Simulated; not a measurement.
# Relaxing random alloy of the zinc-blende GaAs-AlAs line, x = 0.125 (64 atoms)

Aim: bring random alloy of the zinc-blende GaAs-AlAs line, x = 0.125 (64 atoms) to a nearby minimum of the energy and see what moves.

Program: an electronic-structure code. Level of theory: Kohn-Sham DFT, PBE, PAW (set soft_2), plane waves. Results are calculated unless marked as measured.

### 1. Set-up

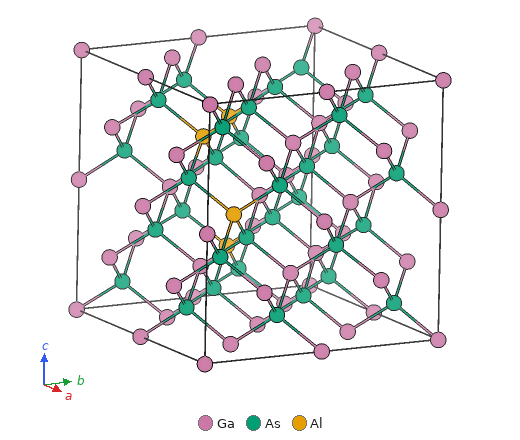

The cell as given, slightly off an axis (gallium pink, arsenic teal, aluminium orange). Bonds to atoms that aren't drawn are left out. Some periodic images of atoms are drawn too.

The cell holds 64 atoms: 28 Ga, 32 As and 4 Al. Its edges and angles: a = 11.495 Å, b = 11.495 Å, c = 11.495 Å, α = 90.0°, β = 90.0°, γ = 90.0°. It derives from GaAs (zinc-blende GaAs-AlAs) and AlAs, repeated 2×2×2. Zinc-blende GaAs-AlAs: 64 atoms, 4 of 32 Ga sites given to Al at random, cell and internal coordinates interpolated linearly between the end members (Vegard's rule); not relaxed, displaced by a Gaussian of 0.02 Å. Lattice constants are starting values near those of PBE.

What the set-up can't give: The host structure and its lattice constant were typed by rule, without a check against the phase diagram. Only the Γ point is sampled in the main run, in a cell whose shortest periodic width is 11 Å.

### 2. Single point at the start

The forces at the start show how far the geometry lies from a minimum of this functional.

input.yaml reads:

```yaml
crystal:
  lattice:
    - [11.495, 0.0, 0.0]
    - [0.0, 11.495, 0.0]
    - [0.0, 0.0, 11.495]
  atoms:
    - { symbol: Ga, position: [0.00283, 0.99894, 0.99908] }
    - { symbol: As, position: [0.12313, 0.12651, 0.121] }
    - { symbol: Ga, position: [0.00304, 0.24868, 0.25056] }
    - { symbol: As, position: [0.12457, 0.37754, 0.37142] }
    - { symbol: Ga, position: [0.24944, 0.99933, 0.25197] }
    - { symbol: As, position: [0.37309, 0.1247, 0.37347] }
    - { symbol: Ga, position: [0.25007, 0.25101, 0.99809] }
    - { symbol: As, position: [0.37699, 0.37657, 0.12587] }
    - { symbol: Ga, position: [0.00157, 0.99881, 0.49979] }
    - { symbol: As, position: [0.12337, 0.12453, 0.62592] }
    - { symbol: Ga, position: [0.9988, 0.24931, 0.7488] }
    - { symbol: As, position: [0.12353, 0.37383, 0.87498] }
    - { symbol: Ga, position: [0.24806, 0.00041, 0.75289] }
    - { symbol: As, position: [0.37629, 0.12467, 0.87346] }
    - { symbol: Ga, position: [0.2487, 0.25294, 0.50009] }
    - { symbol: As, position: [0.37389, 0.37533, 0.62865] }
    - { symbol: Ga, position: [0.00021, 0.50107, 0.00052] }
    - { symbol: As, position: [0.12439, 0.62301, 0.12439] }
    - { symbol: Ga, position: [0.99964, 0.75102, 0.25146] }
    - { symbol: As, position: [0.12662, 0.8755, 0.37654] }
    - { symbol: Al, position: [0.24869, 0.50218, 0.25089] }
    - { symbol: As, position: [0.37448, 0.62585, 0.37487] }
    - { symbol: Ga, position: [0.25197, 0.75264, 0.0038] }
    - { symbol: As, position: [0.37257, 0.87249, 0.12412] }
    - { symbol: Ga, position: [0.00028, 0.50152, 0.50055] }
    - { symbol: As, position: [0.12148, 0.62447, 0.62644] }
    - { symbol: Ga, position: [0.0004, 0.75133, 0.74961] }
    - { symbol: As, position: [0.12465, 0.87532, 0.87571] }
    - { symbol: Al, position: [0.25035, 0.50021, 0.74883] }
    - { symbol: As, position: [0.37566, 0.62521, 0.87697] }
    - { symbol: Ga, position: [0.25209, 0.75032, 0.49935] }
    - { symbol: As, position: [0.37389, 0.87574, 0.62513] }
    - { symbol: Ga, position: [0.4994, 8.0e-05, 0.99892] }
    - { symbol: As, position: [0.62621, 0.12422, 0.12713] }
    - { symbol: Ga, position: [0.5007, 0.25103, 0.24809] }
    - { symbol: As, position: [0.62529, 0.37629, 0.37334] }
    - { symbol: Ga, position: [0.74954, 6.0e-05, 0.24761] }
    - { symbol: As, position: [0.87555, 0.12647, 0.3735] }
    - { symbol: Ga, position: [0.75061, 0.24772, 0.99993] }
    - { symbol: As, position: [0.87219, 0.37695, 0.12571] }
    - { symbol: Ga, position: [0.49996, 0.99865, 0.50222] }
    - { symbol: As, position: [0.62842, 0.12177, 0.62715] }
    - { symbol: Al, position: [0.50283, 0.25059, 0.74791] }
    - { symbol: As, position: [0.6265, 0.37469, 0.87395] }
    - { symbol: Ga, position: [0.74786, 0.00096, 0.75138] }
    - { symbol: As, position: [0.87392, 0.12591, 0.87301] }
    - { symbol: Al, position: [0.7514, 0.25008, 0.49968] }
    - { symbol: As, position: [0.87482, 0.37651, 0.62631] }
    - { symbol: Ga, position: [0.50092, 0.50024, 0.00014] }
    - { symbol: As, position: [0.62608, 0.6254, 0.12619] }
    - { symbol: Ga, position: [0.49946, 0.74576, 0.25181] }
    - { symbol: As, position: [0.62881, 0.87577, 0.37483] }
    - { symbol: Ga, position: [0.74976, 0.49979, 0.25003] }
    - { symbol: As, position: [0.87305, 0.6241, 0.37327] }
    - { symbol: Ga, position: [0.75043, 0.74948, 0.00086] }
    - { symbol: As, position: [0.8747, 0.87672, 0.12537] }
    - { symbol: Ga, position: [0.50381, 0.4967, 0.49887] }
    - { symbol: As, position: [0.62657, 0.6294, 0.62457] }
    - { symbol: Ga, position: [0.50008, 0.74961, 0.75232] }
    - { symbol: As, position: [0.6245, 0.87618, 0.87444] }
    - { symbol: Ga, position: [0.74779, 0.50055, 0.75088] }
    - { symbol: As, position: [0.87725, 0.62481, 0.87393] }
    - { symbol: Ga, position: [0.75098, 0.75042, 0.50049] }
    - { symbol: As, position: [0.87487, 0.87702, 0.62564] }
kpoints:
  mp_grid: { grid: [1, 1, 1] }
hamiltonian:
  xc: pbe
scf:
  occupations: { method: fermi_dirac, width: 0.025 }
output:
  forces: true
```

Started as:

```bash
> dft run input.yaml --threads 4 --pin off --max-ram 8192MiB --backend cpu --events-out ev --progress --plain --runs-dir out
```

Numbers of over 12 decimals in the logs are rounded to 6 here.

Output:

```text
Engine: dft, x86_64-unknown-linux-gnu
Pseudopotentials: kind: paw
Pseudopotential: Ga, paw, valence charge 13, recommended cutoff 420 eV (normal), Ga.paw
Pseudopotential: As, paw, valence charge 15, recommended cutoff 420 eV (normal), As.paw
Pseudopotential: Al, paw, valence charge 3, recommended cutoff 420 eV (normal), Al.paw
[... 5 lines on functional and potentials left out ...]
Crystal: 64 atoms, lattice volume = 1518.892 Å³
Basis set: ecut = 420 eV, 29423 PW (Γ), exchange–correlation on 160×160×160 points (8 copies of the dense FFT grid, shifted against one another)
Bands: 492, of which v1, the nominal top of the filled ones, is band 428 counted from 1 (427 counted from 0)
Symmetry: 1 space group operations
Space group: P1 (ITA 1), of the structure as read, at distance tolerance 1.1e-4 Å
k-points: 1
[... 7 lines on functional and potentials left out ...]
Initial density: superposition of atomic densities (neutral atoms: chi_scale 0, normalization atom), corrected by the library's trained network
Initial wavefunctions: pseudopotential atomic-orbital guess
Functional: x = pbe(κ = 0.804, μ = 0.219515), c = pbe(β = 0.066725)
SCF iter   1: F=—  HF=-263488.277186 eV  |F-HF|=—  |Δ(HF+E_count)|=         —  Δρ=1.83e-3  dr2=3.20e-2  ethr=1.77e-3  ⟨swp⟩=6.0  Hψ=1767  notcnv=0  defer=5
preconditioner: auto → Resta (q_TF=auto, 2.480 Å⁻¹)  ε∞=3.7  [insulator: Δε(μ)=0.294 eV  Ē_g=13.385 eV  σ=0.025 eV  W_gap=0.99  n_scr=388 (ndim 8)  ℏωp=22.1 eV  f_vac=0.089  D(μ)=0.53/eV (n_scr^D=0)  ε∞_Penn≈3.7]
SCF iter   2: F=—  HF=-263488.245537 eV  |F-HF|=—  |Δ(HF+E_count)|=   3.16e-2  Δρ=7.79e-4  dr2=7.49e-3  ethr=3.74e-6  ⟨swp⟩=2.0  Hψ=999  notcnv=0  defer=48
SCF iter   3: F=—  HF=-263488.246199 eV  |F-HF|=—  |Δ(HF+E_count)|=   6.62e-4  Δρ=4.64e-4  dr2=1.80e-3  ethr=8.76e-7  ⟨swp⟩=2.0  Hψ=867  notcnv=0  defer=48
SCF iter   4: F=—  HF=-263488.245294 eV  |F-HF|=—  |Δ(HF+E_count)|=   9.06e-4  Δρ=1.26e-4  dr2=2.13e-4  ethr=2.10e-7  ⟨swp⟩=2.0  Hψ=707  notcnv=0  defer=48
SCF iter   5: F=—  HF=-263488.245326 eV  |F-HF|=—  |Δ(HF+E_count)|=   3.30e-5  Δρ=3.65e-5  dr2=2.76e-5  ethr=2.48e-8  ⟨swp⟩=2.0  Hψ=867  notcnv=0  defer=48
SCF iter   6: F=—  HF=-263488.245641 eV  |F-HF|=—  |Δ(HF+E_count)|=   3.14e-4  Δρ=2.92e-5  dr2=8.11e-6  ethr=3.22e-9  ⟨swp⟩=2.0  Hψ=867  notcnv=0  defer=48
SCF iter   7: F=—  HF=-263488.245644 eV  |F-HF|=—  |Δ(HF+E_count)|=   3.28e-6  Δρ=4.86e-6  dr2=4.55e-7  ethr=9.47e-10  ⟨swp⟩=2.0  Hψ=868  notcnv=0  defer=48
SCF iter   8: F=—  HF=-263488.245645 eV  |F-HF|=—  |Δ(HF+E_count)|=   1.01e-6  Δρ=3.11e-6  dr2=1.19e-7  ethr=1.17e-11  ⟨swp⟩=4.0  Hψ=1780  notcnv=0
SCF iter   9: F=-263488.245645 eV  HF=-263488.245645 eV  |F-HF|=4.07e-9  |Δ(HF+E_count)|=   6.97e-8  Δρ=1.12e-6  dr2=1.19e-8  ethr=1.17e-11  ⟨swp⟩=4.0  Hψ=1779  notcnv=0
SCF 1 converged in 9 iterations: F = -263488.245645 eV  dr2 = 1.19e-8
  greatest PAW one-centre occupation: 0.999 electrons in one spin orbital (limit 2), on the As atom at site 1 (counted from 0), in its partial waves of l = 2
SCF converged after 9 iterations
Free energy (F): -263488.245645 eV
Harris-Foulkes:  -263488.245645 eV  (|F-HF|=4.07e-9)
Internal energy: -263488.243052 eV  (E = F + TS)
E sigma→0 (E₀):  -263488.244348 eV
Entropy (-TS):   -0.002594 eV (-0.041 meV/atom)
Fermi energy:    7.552247 eV
--- Per-component energies (eV) ---
  E_band       = -10273.473073
  E_kinetic    = 6625.073037
  E_local      = -123204.633187  (includes V_loc(G=0)·N_el)
  E_nonlocal   = -9505.036114
  E_hartree    = 62117.366125
  E_xc         = -4608.232932
  E_vxc        = -4251.211651  (∫ρ·V_xc dr)
  E_paw        = -116323.250118  (= ΣΔE_a)
  E_vpaw       = -4172.371494  (= ΣTr[D̂ρ^β])
  E_aug_tail   = -0.002981  (compensation charges beyond the density's cutoff)
  E_ewald      = -78589.526882
  E_smearing   = -0.002594  (= −TS)
  E_closure    = -0.000000  (closes the sum)
  Σ components = -263488.245645   (vs F -263488.245645, Δ=0.00e0)
--- Forces (eV/Å), atoms counted from 1 ---
  atom   1  Ga    -0.46765018     0.16969257    -0.05276713
  atom   2  As     0.40496329    -0.15806820     0.36443138
  atom   3  Ga    -0.38126254     0.19814751    -0.26606840
  atom   4  As     0.07726143    -0.07064072     0.39567589
  atom   5  Ga    -0.12104108     0.11702679    -0.43548038
  atom   6  As     0.28528517     0.18011903     0.26752098
  atom   7  Ga     0.16872265     0.00248028     0.07905184
  atom   8  As    -0.32808153     0.00515628    -0.07107362
  atom   9  Ga    -0.22639215     0.19222518    -0.00751082
  atom  10  As     0.19842065     0.09886356    -0.11935040
  atom  11  Ga    -0.00842288     0.10168830     0.05630268
  atom  12  As     0.13645156     0.20726785    -0.15322486
  atom  13  Ga     0.11438688     0.01643277    -0.22769478
  atom  14  As     0.02271852     0.23814023     0.01436257
[...]
atom  63  Ga     0.18705067     0.11967224    -0.10211128
  atom  64  As     0.00255330    -0.10082790     0.02903021
  max |Σ_I F_I| component: 1.19e-6 eV/Å
```

Run time: 74 s. Hardware: 4 threads of Intel Xeon at 2.50GHz (Skylake/Cascade Lake), shared host; peak memory 2.2 GiB.

The run gave:

```yaml
free_energy: -263488.2456 eV
free_energy_per_atom: -4117.0038 eV/atom
scf_cycles: 9
r_m_s_force_component: 0.2144 eV/Å
longest_force: 0.829 eV/Å
fermi_energy: 7.552 eV
```

The r.m.s. force component of 0.21 eV/Å sets the starting point.

Length of the force by element:

```
element  coordination  atoms  mean length of the force (eV/Å)  spread   least   most
     Al           all      4                            0.267   0.129  0.0813  0.431
     As           all     32                            0.372   0.159   0.105  0.829
     Ga           all     28                            0.305   0.151   0.117  0.711
```

### 3. Cell and atoms relaxed

Cell and atoms are freed together, to release stress as well as forces.

Edit input.yaml of step 2 so:

```diff
@@ -15 +15,5 @@
   forces: true
+relax:
+  f_tol: 0.04
+  max_steps: 150
+  cell: {}
```

Output:

```text
[...]
Crystal: 64 atoms, lattice volume = 1518.892 Å³
Basis set: ecut = 420 eV, 29423 PW (Γ), exchange–correlation on 160×160×160 points (8 copies of the dense FFT grid, shifted against one another)
Bands: 514, of which v1, the nominal top of the filled ones, is band 428 counted from 1 (427 counted from 0)
Symmetry: 1 space group operations
[...]
k-points: 1
[...]
SCF iter   1: F=—  HF=-263488.276590 eV  |F-HF|=—  |Δ(HF+E_count)|=         —  Δρ=1.82e-3  dr2=3.19e-2  ethr=1.77e-3  ⟨swp⟩=6.0  Hψ=1844  notcnv=0
[...]
SCF iter   9: F=-263488.245645 eV  HF=-263488.245645 eV  |F-HF|=6.46e-9  |Δ(HF+E_count)|=   8.06e-8  Δρ=1.07e-6  dr2=1.07e-8  ethr=1.17e-11  ⟨swp⟩=4.0  Hψ=1783  notcnv=0
SCF 1 converged in 9 iterations: F = -263488.245645 eV  dr2 = 1.07e-8
[...]
relax step   1: F+E_penalty+E_count = -263488.24564518 eV  Δ(F+E_penalty+E_count) = +0.000e0 eV  max|allowed force component| = 5.561e-1 eV/Å  Δτ_max = 0.0000 Å  P = +0.012 GPa  Ω = 1518.892 Å³  (9 SCF iters, dr2 threshold 1.00e-7 eV, accepted)
[...]
relax step   2: F+E_penalty+E_count = -263488.53659676 eV  Δ(F+E_penalty+E_count) = -2.910e-1 eV  max|allowed force component| = 1.431e-1 eV/Å  Δτ_max = 0.0811 Å  P = +0.087 GPa  Ω = 1515.709 Å³  energy of the carried Pulay correction = +7.376e-4 eV  (6 SCF iters, dr2 threshold 6.40e-6 eV, accepted)
[...]
relax step   3: F+E_penalty+E_count = -263488.56141910 eV  Δ(F+E_penalty+E_count) = -2.482e-2 eV  max|allowed force component| = 5.909e-3 eV/Å  Δτ_max = 0.0362 Å  P = +0.034 GPa  Ω = 1516.899 Å³  energy of the carried Pulay correction = +4.617e-4 eV  (6 SCF iters, dr2 threshold 1.28e-6 eV, accepted)
[...]
relax step   4: F+E_penalty+E_count = -263488.56141937 eV  Δ(F+E_penalty+E_count) = -2.723e-7 eV  max|allowed force component| = 5.893e-3 eV/Å  Δτ_max = 0.0000 Å  P = +0.033 GPa  Ω = 1516.899 Å³  stress off target by 4.72e-2 GPa  SCF on the basis re-selected at this cell (its energy is not comparable with the rows above)  (5 SCF iters)
basis re-selected at this cell: Δ(F+E_penalty+E_count) = -2.723e-7 eV, ΔP = -0.001 GPa vs the last step (what re-selecting the basis moved, of the pressure what is left beyond the Pulay correction that the steps carried, after the strain that the cell walked since its last selection, [...]
SCF converged after 5 iterations
Free energy (F): -263488.561419 eV
[...]
Internal energy: -263488.559691 eV  (E = F + TS)
E sigma→0 (E₀):  -263488.560555 eV
Entropy (-TS):   -0.001729 eV (-0.027 meV/atom)
Fermi energy:    7.565742 eV
[...]
--- Forces (eV/Å), atoms counted from 1 ---
  atom   1  Ga     0.00224760    -0.00013218     0.00141883
  atom   2  As    -0.00103219    -0.00016018    -0.00096434
  atom   3  Ga    -0.00201066    -0.00002614     0.00120545
  atom   4  As    -0.00082157     0.00039959    -0.00258707
  atom   5  Ga    -0.00174914     0.00311021    -0.00354581
  atom   6  As    -0.00013603    -0.00103303     0.00205599
  atom   7  Ga     0.00400106    -0.00086554    -0.00271182
  atom   8  As     0.00104896    -0.00079468     0.00079468
  atom   9  Ga    -0.00343223     0.00149155    -0.00364635
  atom  10  As     0.00204449    -0.00133717     0.00118781
  atom  11  Ga     0.00119726     0.00486513    -0.00168782
  atom  12  As    -0.00190385    -0.00183462     0.00258573
  atom  13  Ga     0.00589260     0.00051990     0.00239218
  atom  14  As    -0.00183886    -0.00407295    -0.00131405
[...]
atom  63  Ga    -0.00238443     0.00152162    -0.00226600
  atom  64  As     0.00142641     0.00098078    -0.00016012
  max |Σ_I F_I| component: 2.74e-6 eV/Å
--- Stress (GPa, compression-positive) ---
        0.033303       0.003534       0.001304
        0.003534       0.046239       0.001201
        0.001304       0.001201       0.019671
  P = ⅓ Tr σ = 0.0331 GPa (0.331 kbar)
--- Relaxed structure (3 steps of the walk, 3 accepted, 1 SCFs on fresh bases) ---
  F+E_penalty+E_count = -263488.56141937 eV   max|allowed force component| = 5.893e-3 eV/Å   (the final SCF, on the basis selected at the relaxed cell)
  cell:  # Å, volume = 1516.8991 Å³
    - [11.490278, -8.982374831296122e-5, 0.000228857]
    - [-8.982374831296122e-5, 11.487316, -0.000149221]
    - [0.000228857, -0.000149221, 11.492317]
  atoms:
    - { symbol: Ga, position: [0.000180639, 1.000220, 1.000119] }
    - { symbol: As, position: [0.125312, 0.125366, 0.125077] }
    - { symbol: Ga, position: [0.000293549, 0.250152, 0.250209] }
    - { symbol: As, position: [0.125528, 0.375592, 0.374771] }
[...]
- { symbol: As, position: [0.875128, 0.875293, 0.625297] }
```

The job ended after 4.1 min (4 threads; peak memory 2.3 GiB).

Step by step:

| step | energy less that of the first step (eV) | largest force component (eV/Å) | pressure (GPa) | volume (Å³) |
| --- | --- | --- | --- | --- |
| 1 | 0.0000 | 0.5561 | 0.01 | 1518.89 |
| 2 | -0.2910 | 0.1431 | 0.09 | 1515.71 |
| 3 | -0.3158 | 0.0059 | 0.03 | 1516.90 |
| 4* | -0.3158 | 0.0059 | 0.03 | 1516.90 |

Relaxation steps marked * repeat the geometry before them on a plane-wave basis chosen anew for their cell, so energy and pressure can jump there.

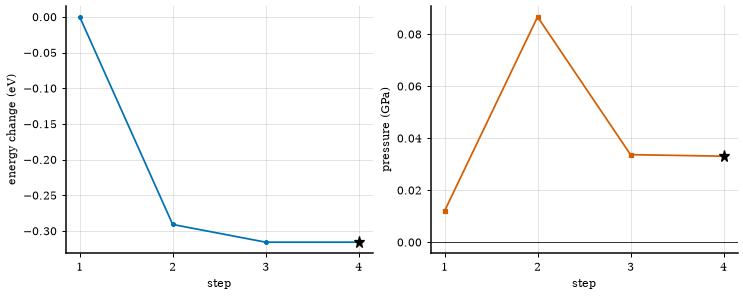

Energy and pressure along the relaxation. Stars mark steps on a basis chosen anew.

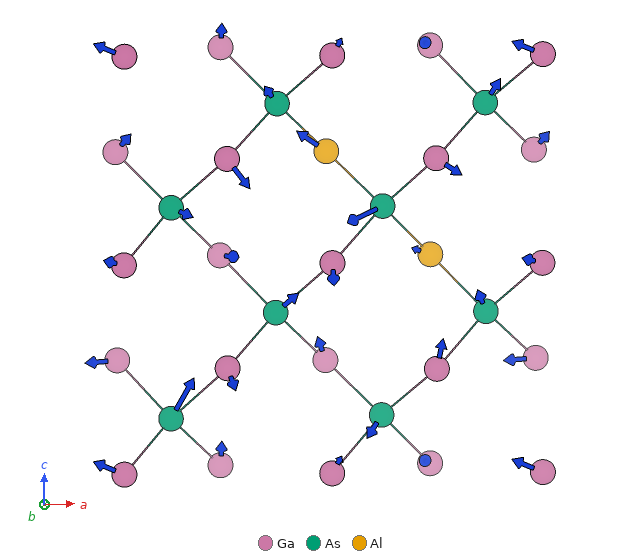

Displacements in the relaxation, exaggerated, measured against the changing cell; the longest in the cell stands for 0.07 Å. Drawn is a slice 5 Å thick, seen along the normal of the ac plane. Bonds to atoms that aren't drawn are left out.

```csv
cell as run,before,after,change
a (Å),11.495,11.490,-0.0 %
b (Å),11.495,11.487,-0.1 %
c (Å),11.495,11.492,-0.0 %
volume (Å³/atom),23.73,23.70,-0.1 %
```

The atoms that moved most (Å, as changes of fractional coordinates times the final cell):

```csv
atom,dx,dy,dz,length
As42,-0.038,0.049,-0.024,0.066
Ga57,-0.042,0.038,0.014,0.058
As2,0.025,-0.013,0.047,0.055
Ga23,-0.020,-0.027,-0.042,0.054
Ga51,0.007,0.048,-0.019,0.052
As58,-0.016,-0.049,0.006,0.052
As26,0.047,0.005,-0.012,0.049
As4,0.011,-0.022,0.038,0.046
```

The relaxation changed the energy by -4.93 meV/atom, and atoms moved by 0.031 Å r.m.s., 0.066 Å at most.

(Part 1 of 3 ends here.)

[Logs are printed without paths, hosts, clocks, repeated set-up lines and the standing remarks that a program may print on its own settings, such as how far it seeks lower states.]

[Hosts, paths, dates, database ids (printed as entryN), source tags and the programs' standing remarks are cut or masked in the printed files.]
